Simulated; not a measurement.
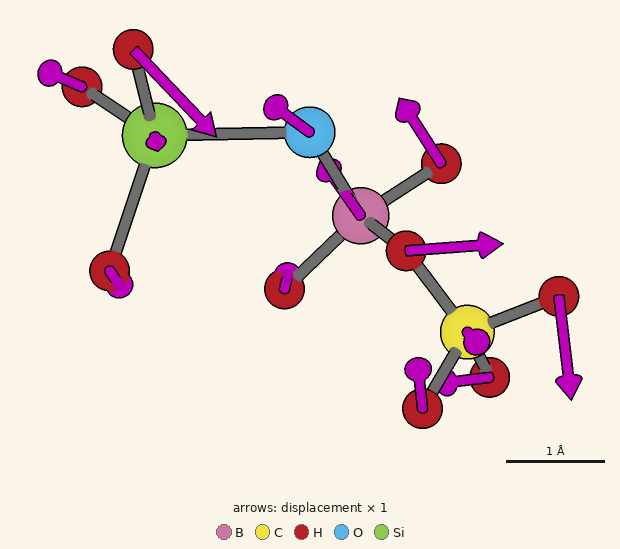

A relaxation of CH9BOSi (started from a transition state, displaced along its imaginary mode). The starting structure is drawn; purple arrows show the displacements, at their true length. The two geometries are superimposed by the best rigid fit.

A ball-and-stick model, seen from a free direction.

Computed with RKS PBE0-D4/def2-TZVP. Settings: force threshold 0.005 eV/Å; at most 200 steps.

> What happened in the run?

The energy falls by 149.4 kJ/mol in 61 accepted moves (76 points after the start). The largest force component goes from 2.4 to 0.0042 eV/Å. The line search rejected the trial steps at points 17, 27, 33, 45, 48, 50, 57, 60 and more of the run, counted from 0. 1 step only repeated the SCF at the same geometry. The forces were under the threshold at step 55 (counted from 0), but the run went on from there. The atom that moves furthest after the best rigid fit is an H atom (1.25 Å). Largest moves by element: H 1.25 Å, B 1.15 Å, O 1.08 Å, C 0.76 Å, Si 0.25 Å. Near-neighbour distances that change, for instance: B–H 1.405 → 3.252 Å, B–C 1.900 → 3.658 Å, B–O 1.480 → 1.346 Å, O–Si 1.625 → 1.658 Å. Bonds break, among them: B–H (1.41 → 3.25 Å). Among the angles between lasting bonds that change: H–C–H 131.9° → 109.8°, B–O–Si 119.9° → 132.0°, H–C–H 98.5° → 109.3°. Among other motions, groups turn about O–Si by about 55°. The run took 5 min on 4 threads of Arm Neoverse N1, on a shared host.
